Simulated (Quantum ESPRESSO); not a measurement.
# Angle-resolved view of the (110) face of bcc Mo (8-atom slab), part 4 of 4

Wanted: the bands by layer, the work function or ionisation potential, and valence spectra of the (110) face of bcc Mo (8-atom slab).

Quantum ESPRESSO 7.5; DFT, PBEsol, plane waves, ultrasoft GBRV pseudopotentials, scalar-relativistic.

So far, work function, upper face (eV): step 4 (planar potential and vacuum level) 4.67.

## (6) Bands by layer

The bands are solved at chosen points on the fixed potential, and their plane-wave coefficients give each state's share by layer.

bands.in reads:

```
&control
  calculation = 'bands'
  prefix = 'pes'
  outdir = './tmp'
  pseudo_dir = './pp'
  verbosity = 'high'
/
&system
  ibrav = 0
  nat = 8
  ntyp = 1
  ecutwfc = 40.0
  ecutrho = 200.0
  occupations = 'smearing'
  nbnd = 65
  smearing = 'fd'
  degauss = 0.00367
/
&electrons
  conv_thr = 4.8e-08
  mixing_beta = 0.3
  electron_maxstep = 120
  mixing_mode = 'local-TF'
  diago_full_acc = .true.
/
ATOMIC_SPECIES
Mo 95.9500 mo_pbesol_v1.uspp.F.UPF
CELL_PARAMETERS angstrom
 3.146999920 0.000000000 0.000000000
 1.573499960 2.225265680 0.000000000
 0.000000000 0.000000000 29.576855350
ATOMIC_POSITIONS crystal
Mo 0.000000000 0.000000000 0.759489320
Mo 0.500000000 0.000000000 0.688783260
Mo 0.000000000 0.000000000 0.613317570
Mo 0.500000000 0.000000000 0.537618350
Mo 0.000000000 0.000000000 0.462381650
Mo 0.500000000 0.000000000 0.386682430
Mo 0.000000000 0.000000000 0.311216740
Mo 0.500000000 0.000000000 0.240510680
K_POINTS crystal
38
 0.50000000 0.00000000 0.00000000 1
 0.45000000 0.00000000 0.00000000 1
 0.40000000 0.00000000 0.00000000 1
 0.35000000 0.00000000 0.00000000 1
 0.30000000 0.00000000 0.00000000 1
 0.25000000 0.00000000 0.00000000 1
 ! [... 30 more points ...]
 0.44444444 -0.44444444 0.00000000 1
 0.47222222 -0.47222222 0.00000000 1
```

Run with:

```bash
$ OMP_NUM_THREADS=1 mpirun -n 4 pw.x -nk 4 -in bands.in > bands.out
```

The program printed:

```text
[banner, memory and clock lines left out]
Program PWSCF v.7.5 starts

          URL

     Atomic positions and unit cell read from directory:
     ./tmp/pes.save/

     Message from routine setup:
     using ibrav=0 with symmetry is DISCOURAGED, use correct ibrav instead

     G-vector sticks info

     bravais-lattice index     =            0
     lattice parameter (alat)  =       5.9470  a.u.
     unit-cell volume          =    1397.7426 (a.u.)^3
     number of atoms/cell      =            8
     number of atomic types    =            1
     number of electrons       =       112.00
     number of Kohn-Sham states=           65
     kinetic-energy cutoff     =      40.0000  Ry
     charge density cutoff     =     200.0000  Ry
     Exchange-correlation= SLA  PW   PSX  PSC
                           (   1   4  10   8   0   0   0)

     celldm(1)=   5.946968  celldm(2)=   0.000000  celldm(3)=   0.000000
     celldm(4)=   0.000000  celldm(5)=   0.000000  celldm(6)=   0.000000

     crystal axes: (cart. coord. in units of alat)
               a(1) = (   1.000000   0.000000   0.000000 )
               a(2) = (   0.500000   0.707107   0.000000 )
               a(3) = (   0.000000   0.000000   9.398429 )

     reciprocal axes: (cart. coord. in units 2 pi/alat)
               b(1) = (  1.000000 -0.707107  0.000000 )
               b(2) = (  0.000000  1.414213  0.000000 )
               b(3) = (  0.000000  0.000000  0.106401 )

     PseudoPot. # 1 for Mo read from file:
     ./pp/mo_pbesol_v1.uspp.F.UPF
     Pseudo is Ultrasoft + core correction, Zval = 14.0
     Generated by new atomic code, or converted to UPF format
     Using radial grid of  889 points,  6 beta functions with:
                l(1) =   0
                l(2) =   0
                l(3) =   1
                l(4) =   1
                l(5) =   2
                l(6) =   2
     Q(r) pseudized with  6 coefficients,  rinner =    1.000   1.000   1.000
                                                       1.000   1.000

     atomic species   valence    mass     pseudopotential
     Mo               14.00    95.95000     Mo( 1.00)

      8 Sym. Ops., with inversion, found ( 4 have fractional translation)

                                    s                        frac. trans.

      isym =  1     identity

 cryst.   s( 1) = (     1          0          0      )
                  (     0          1          0      )
                  (     0          0          1      )

 cart.    s( 1) = (  1.0000000  0.0000000  0.0000000 )
                  (  0.0000000  1.0000000  0.0000000 )
                  (  0.0000000  0.0000000  1.0000000 )

      isym =  2     180 deg rotation - cart. axis [0,0,1]

 cryst.   s( 2) = (    -1          0          0      )
                  (     0         -1          0      )
                  (     0          0          1      )

 cart.    s( 2) = ( -1.0000000  0.0000000  0.0000000 )
                  (  0.0000000 -1.0000000  0.0000000 )
                  (  0.0000000  0.0000000  1.0000000 )

      isym =  3     180 deg rotation - cart. axis [0,1,0]

 cryst.   s( 3) = (    -1          0          0      )    f =(  0.5000000 )
                  (    -1          1          0      )       (  0.0000000 )
                  (     0          0         -1      )       (  0.0000000 )

 cart.    s( 3) = ( -1.0000000  0.0000000  0.0000000 )    f =(  0.5000000 )
                  (  0.0000000  1.0000000  0.0000000 )       (  0.0000000 )
                  (  0.0000000  0.0000000 -1.0000000 )       (  0.0000000 )

      isym =  4     180 deg rotation - cart. axis [1,0,0]

 cryst.   s( 4) = (     1          0          0      )    f =( -0.5000000 )
                  (     1         -1          0      )       (  0.0000000 )
                  (     0          0         -1      )       (  0.0000000 )

 cart.    s( 4) = (  1.0000000  0.0000000  0.0000000 )    f =( -0.5000000 )
                  (  0.0000000 -1.0000000  0.0000000 )       (  0.0000000 )
                  (  0.0000000  0.0000000 -1.0000000 )       (  0.0000000 )

      isym =  5     inversion

 cryst.   s( 5) = (    -1          0          0      )    f =(  0.5000000 )
                  (     0         -1          0      )       (  0.0000000 )
                  (     0          0         -1      )       (  0.0000000 )

 cart.    s( 5) = ( -1.0000000  0.0000000  0.0000000 )    f =(  0.5000000 )
                  (  0.0000000 -1.0000000  0.0000000 )       (  0.0000000 )
                  (  0.0000000  0.0000000 -1.0000000 )       (  0.0000000 )

      isym =  6     inv. 180 deg rotation - cart. axis [0,0,1]

 cryst.   s( 6) = (     1          0          0      )    f =( -0.5000000 )
                  (     0          1          0      )       (  0.0000000 )
                  (     0          0         -1      )       (  0.0000000 )

 cart.    s( 6) = (  1.0000000  0.0000000  0.0000000 )    f =( -0.5000000 )
                  (  0.0000000  1.0000000  0.0000000 )       (  0.0000000 )
                  (  0.0000000  0.0000000 -1.0000000 )       (  0.0000000 )

      isym =  7     inv. 180 deg rotation - cart. axis [0,1,0]

 cryst.   s( 7) = (     1          0          0      )
                  (     1         -1          0      )
                  (     0          0          1      )

 cart.    s( 7) = (  1.0000000  0.0000000  0.0000000 )
[...]
k(    6) = (   0.2500000  -0.1767766   0.0000000), wk =   0.0526316
        k(    7) = (   0.2000000  -0.1414213   0.0000000), wk =   0.0526316
        k(    8) = (   0.1500000  -0.1060660   0.0000000), wk =   0.0526316
        k(    9) = (   0.1000000  -0.0707107   0.0000000), wk =   0.0526316
        k(   10) = (   0.0500000  -0.0353553   0.0000000), wk =   0.0526316
[...]
cryst. coord.
[...]
k(   34) = (   0.3611111  -0.3611111   0.0000000), wk =   0.0526316
        k(   35) = (   0.3888889  -0.3888889   0.0000000), wk =   0.0526316
        k(   36) = (   0.4166667  -0.4166667   0.0000000), wk =   0.0526316
        k(   37) = (   0.4444444  -0.4444444   0.0000000), wk =   0.0526316
        k(   38) = (   0.4722222  -0.4722222   0.0000000), wk =   0.0526316

     Dense  grid:    66833 G-vectors     FFT dimensions: (  30,  24, 256)

     Smooth grid:    47695 G-vectors     FFT dimensions: (  24,  24, 225)

     Dynamical RAM for                 wfc:       5.92 MB

     Dynamical RAM for     wfc (w. buffer):       5.92 MB

     Dynamical RAM for           str. fact:       1.02 MB

     Dynamical RAM for           local pot:       0.00 MB

     Dynamical RAM for          nlocal pot:      13.12 MB

     Dynamical RAM for                qrad:       1.14 MB

     Dynamical RAM for          rho,v,vnew:       7.28 MB

     Dynamical RAM for           G-vectors:       4.19 MB

     Dynamical RAM for          h,s,v(r/c):       0.77 MB

     Dynamical RAM for          <psi|beta>:       0.14 MB

     Dynamical RAM for                 psi:      11.84 MB

     Dynamical RAM for                hpsi:      11.84 MB

     Dynamical RAM for                spsi:      11.84 MB

     Dynamical RAM for      wfcinit/wfcrot:      11.94 MB

     Dynamical RAM for           addusdens:      50.22 MB

     Check: negative core charge=   -0.000001

     The potential is recalculated from file :
     ./tmp/pes.save/charge-density

     negative rho (up, down):  3.411E-03 0.000E+00
     Starting wfcs are  104 randomized atomic wfcs

     Band Structure Calculation
     Davidson diagonalization with overlap

     Computing kpt #:     1  of    10 on this pool

     Computing kpt #:     2  of    10 on this pool

     Computing kpt #:     3  of    10 on this pool

     Computing kpt #:     4  of    10 on this pool

     Computing kpt #:     5  of    10 on this pool

     Computing kpt #:     6  of    10 on this pool

     Computing kpt #:     7  of    10 on this pool

     Computing kpt #:     8  of    10 on this pool

     Computing kpt #:     9  of    10 on this pool

     Computing kpt #:    10  of    10 on this pool

     ethr =  4.29E-11,  avg # of iterations = 60.3

     End of band structure calculation

          k = 0.5000-0.3536 0.0000 (  5980 PWs)   bands (ev):

   -49.9459 -49.9459 -49.9121 -49.9121 -49.8981 -49.8981 -49.7597 -49.7597
   -24.8870 -24.8870 -24.8162 -24.8162 -24.6970 -24.6970 -24.5439 -24.5439
   -24.0177 -24.0177 -23.9424 -23.9424 -23.9110 -23.9110 -23.8877 -23.8877
   -23.5766 -23.5766 -23.5362 -23.5362 -23.4795 -23.4795 -23.3497 -23.3497
     5.7813   5.7813   6.0451   6.0451   6.5339   6.5339   7.0673   7.0673
     7.6612   7.6612   7.7780   7.7780   8.0380   8.0380   8.2559   8.2559
     9.6299   9.6299  10.4069  10.4069  11.4323  11.4323  12.3801  12.3801
    12.4962  12.4962  12.5300  12.5300  12.7141  12.7141  12.7390  12.7390
    13.3945

          k = 0.4500-0.3182 0.0000 (  5979 PWs)   bands (ev):

   -49.9538 -49.9537 -49.9222 -49.9163 -49.9024 -49.8869 -49.7615 -49.7615
   -24.8717 -24.8605 -24.8122 -24.7814 -24.6966 -24.6568 -24.5252 -24.5222
[...]
13.1562

          k = 0.4000-0.2828 0.0000 (  5998 PWs)   bands (ev):

[...]
13.0115

          k = 0.3500-0.2475 0.0000 (  6001 PWs)   bands (ev):

[...]
12.8276

          k = 0.3000-0.2121 0.0000 (  5995 PWs)   bands (ev):

[...]
12.6670

          k = 0.2500-0.1768 0.0000 (  5977 PWs)   bands (ev):

[...]
12.3661

          k = 0.2000-0.1414 0.0000 (  5954 PWs)   bands (ev):

[...]
12.1891

          k = 0.1500-0.1061 0.0000 (  5938 PWs)   bands (ev):

[...]
12.2045

          k = 0.1000-0.0707 0.0000 (  5922 PWs)   bands (ev):

[...]
12.2538

          k = 0.0500-0.0354 0.0000 (  5928 PWs)   bands (ev):

[...]
12.3220

          k = 0.0000 0.0000 0.0000 (  5901 PWs)   bands (ev):

[...]
k = 0.0000 0.0707 0.0000 (  5933 PWs)   bands (ev):

[...]
k = 0.0000 0.1414 0.0000 (  5931 PWs)   bands (ev):

[...]
k = 0.0000 0.2121 0.0000 (  5875 PWs)   bands (ev):

[...]
k = 0.0000 0.2828 0.0000 (  5889 PWs)   bands (ev):

[...]
k = 0.0000 0.3536 0.0000 (  5904 PWs)   bands (ev):

[...]
k = 0.0000 0.4243 0.0000 (  5926 PWs)   bands (ev):

[...]
k = 0.0000 0.4950 0.0000 (  5938 PWs)   bands (ev):

[...]
k = 0.0000 0.5657 0.0000 (  5974 PWs)   bands (ev):

[...]
k = 0.0000 0.6364 0.0000 (  5980 PWs)   bands (ev):

[...]
k = 0.0000 0.7071 0.0000 (  5966 PWs)   bands (ev):

[...]
k = 0.3611-0.7660 0.0000 (  5982 PWs)   bands (ev):

[...]
13.2597

          k = 0.3889-0.8250 0.0000 (  5977 PWs)   bands (ev):

[...]
13.2569

          k = 0.4167-0.8839 0.0000 (  5973 PWs)   bands (ev):

[...]
13.2296

          k = 0.4444-0.9428 0.0000 (  5977 PWs)   bands (ev):

[...]
13.1482

          k = 0.4722-1.0017 0.0000 (  5984 PWs)   bands (ev):

[...]
-23.6095 -23.5949 -23.5563 -23.5559 -23.4990 -23.4959 -23.3734 -23.3728
     5.8546   5.8670   6.1061   6.1413   6.5882   6.6404   7.1311   7.1765
     7.6496   7.6948   7.7552   7.8625   8.1183   8.1231   8.2211   8.3358
     9.5387   9.5848  10.1553  10.3570  11.0428  11.3679  11.9455  12.0464
    12.1393  12.3648  12.3746  12.5092  12.7294  12.7636  12.8204  12.8330
    13.1704

     XML data file, pseudopotentials, collected wavefunctions

                                        0.00s GPU  (     624 calls)
```

Run time: 81 s. Hardware: 4 MPI ranks of Arm Neoverse V2, shared host.

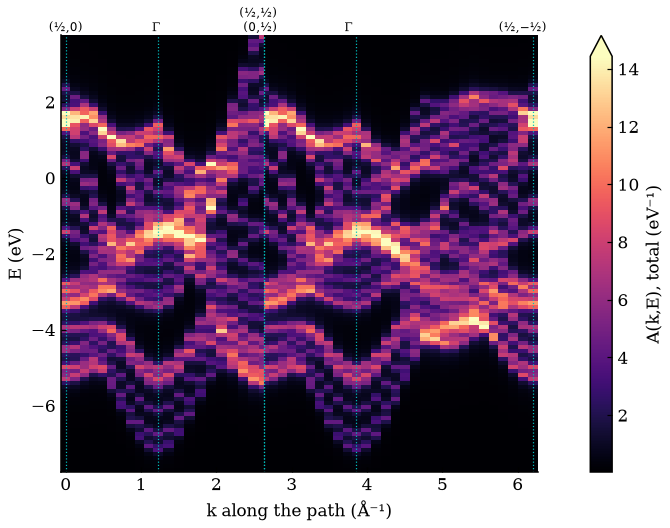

A(k,E), total over k along the path and E. Zero: Fermi level.

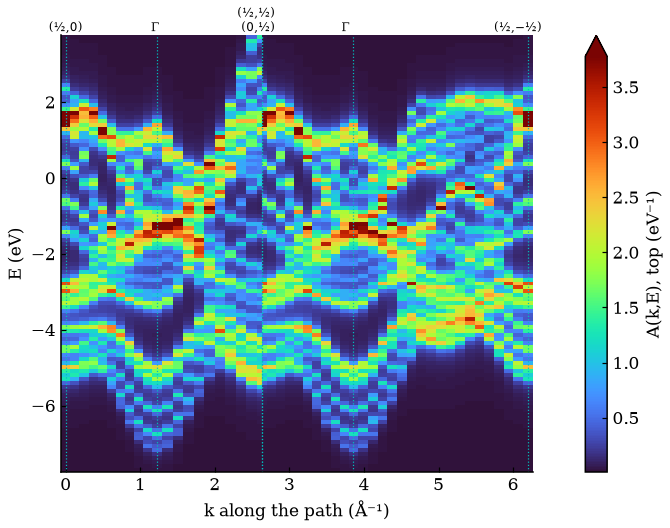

A(k,E), top over k along the path and E. Zero: Fermi level.

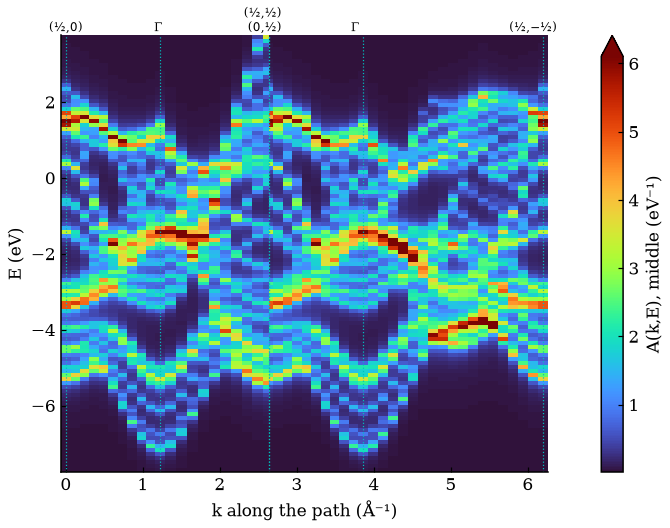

A(k,E), middle over k along the path and E. Zero: Fermi level.

Peaks of A(k,E) at the labelled points: for each region the eleven nearest the zero at most, each over 6 % of that point's highest, and the highest may be left out; weight and spread sum the levels within three half widths or 0.3 eV, so near peaks share levels. Peaks of the spectral function, the first 40 of 165 rows:

```csv
point,weight on,E (eV),A (1/eV),weight near the peak,rms spread of levels (eV)
"(½,0)",total,-3.98,8.553,2,0
"(½,0)",total,-3.36,11.48,4,0.058
"(½,0)",total,-3.28,11.76,6,0.157
"(½,0)",total,-3,10.04,6,0.195
"(½,0)",total,-2.8,9.332,4,0.109
"(½,0)",total,-1.42,8.139,2,0
"(½,0)",total,-0.64,8.183,2,0
"(½,0)",total,0.38,8.169,2,0
"(½,0)",total,1.46,19.36,10,0.136
"(½,0)",total,1.68,18.08,8,0.108
"(½,0)",total,2.34,4.361,1,0
"(½,0)",top,-4.52,2.279,0.543,0
"(½,0)",top,-3.98,2.14,0.503,0
"(½,0)",top,-3.28,2.128,1.277,0.16
"(½,0)",top,-3,3.094,1.69,0.181
"(½,0)",top,-2.8,3.079,1.326,0.109
"(½,0)",top,-1.42,1.744,0.426,0
"(½,0)",top,-0.64,2.271,0.557,0
"(½,0)",top,0.38,2.01,0.491,0
"(½,0)",top,1.48,4.854,2.617,0.135
"(½,0)",top,1.68,5.079,2.129,0.105
"(½,0)",top,2.34,1.349,0.314,0
"(½,0)",middle,-4.5,3.589,0.866,0
"(½,0)",middle,-3.98,2.817,0.646,0
"(½,0)",middle,-3.38,5.766,1.864,0.057
"(½,0)",middle,-3,3.237,1.814,0.191
"(½,0)",middle,-2.8,2.386,1.111,0.108
"(½,0)",middle,-1.42,3.332,0.823,0
"(½,0)",middle,-0.64,2.338,0.565,0
"(½,0)",middle,0.38,3.607,0.891,0
"(½,0)",middle,1.46,7.175,3.429,0.135
"(½,0)",middle,1.68,5.685,2.744,0.111
"(½,0)",middle,2.34,1.437,0.329,0
Γ,total,-1.78,6.179,4,0.114
Γ,total,-1.5,14.61,9,0.171
Γ,total,-1.42,14.55,8,0.127
Γ,total,-1.28,14.91,8,0.154
Γ,total,-1.02,6.832,5,0.163
Γ,total,-0.88,5.921,2,0.079
Γ,total,-0.38,4.57,1,0
```

States with weight above 0.08 nearest the zero at (½,0) of the zone, within the window kept, -7.1 to 3.7 eV (levels that the program groups as degenerate share a row):

```csv
E (eV),"weight, total","weight, top","weight, middle"
-2.79,2.00,0.68,0.47
-1.41,2.00,0.43,0.82
-0.64,2.00,0.56,0.56
0.39,2.00,0.49,0.89
1.34,2.00,0.49,0.68
1.45,2.00,0.43,0.99
1.49,2.00,0.56,0.52
1.67,2.00,0.70,0.45
1.70,2.00,0.44,0.78
2.35,1.00,0.31,0.33
```

States with weight above 0.08 nearest the zero at Γ of the zone, within the window kept, -7.1 to 3.7 eV (levels that the program groups as degenerate share a row):

```csv
E (eV),"weight, total","weight, top","weight, middle"
-1.26,1.00,0.46,0.04
-1.24,1.00,0.47,0.03
-1.02,1.00,0.34,0.15
-0.87,1.00,0.26,0.35
-0.38,1.00,0.27,0.45
0.12,1.00,0.25,0.44
0.62,1.00,0.19,0.46
0.97,1.00,0.33,0.14
1.10,1.00,0.28,0.42
1.12,1.00,0.15,0.48
```

States with weight above 0.08 nearest the zero at (0,½) of the zone, within the window kept, -7.1 to 3.7 eV (levels that the program groups as degenerate share a row):

```csv
E (eV),"weight, total","weight, top","weight, middle"
-1.44,1.00,0.26,0.35
-1.25,1.00,0.20,0.46
-0.14,1.00,0.26,0.43
0.04,1.00,0.20,0.36
0.30,1.00,0.14,0.50
0.53,1.00,0.14,0.60
0.86,1.00,0.29,0.23
1.23,1.00,0.38,0.12
1.27,1.00,0.32,0.24
1.50,1.00,0.28,0.37
```

States with weight above 0.08 nearest the zero at (½,½) of the zone, within the window kept, -7.1 to 3.7 eV (levels that the program groups as degenerate share a row):

```csv
E (eV),"weight, total","weight, top","weight, middle"
-2.79,2.00,0.68,0.47
-1.41,2.00,0.43,0.82
-0.64,2.00,0.56,0.56
0.39,2.00,0.49,0.89
1.34,2.00,0.49,0.68
1.45,2.00,0.43,0.99
1.49,2.00,0.56,0.52
1.67,2.00,0.70,0.45
1.70,2.00,0.44,0.78
2.35,1.00,0.31,0.33
```

## (7) Summary of results

- work function: 4.67 eV
- states held at the top: -1.24 eV at Γ (47 % on each face); -1.26 eV at Γ (46 % on each face)
- Mo 4d centre of the filled part above −10 eV, from the plotted curve, middle: -2.85 eV
- Mo 4d centre of the filled part above −10 eV, from the plotted curve, layer 3: -2.86 eV
- Mo 4d centre of the filled part above −10 eV, from the plotted curve, layer 1: -2.40 eV

**Reading.** The Fermi level of the (110) face of bcc Mo (8-atom slab) lies 4.67 eV below the vacuum. 2 levels of weight over 0.3 between −3.0 and 3.0 eV at the labelled points keep to the outer layers (over 36 % in the top region, under 6 % in the middle), as surface states do (in so thin a slab a quantum-well level with a node in the middle can look the same); of these the nearest to the zero is at -1.24 eV (Γ). At 21.2 eV the valence spectrum has its highest listed peaks within 8.55 eV at 1.7 eV (Mo 4d), 3.0 eV (Mo 4d) and 4.0 eV (Mo 4d). At 1486.7 eV the valence spectrum has its highest listed peaks within 8.55 eV at 1.7 eV (Mo 4d), 3.0 eV (Mo 4d) and 4.0 eV (Mo 4d). The shell named is the one with most of the intensity, cross sections included, not always the one with most states there. In the main run, from 1486.7 eV towards hard X-rays the Mo 5s share grows by 25 points, as its cross section falls more slowly with photon energy than those of the shells it gains on. Small or evenly spaced maxima in the DOS and spectra can be ripples of the k-mesh or the slab's few quantum-well levels.

[Logs are printed without paths, hosts, clocks, repeated set-up lines and the standing remarks that a program may print on its own settings, such as how far it seeks lower states.]

[Hosts, paths, dates, database ids (printed as entryN), source tags and the programs' standing remarks are cut or masked in the printed files.]

[Maps of the electrostatic potential energy from the unnamed code leave out the sawtooth potential of an applied field or a dipole correction, so their vacuum need not be flat; work functions include it.]
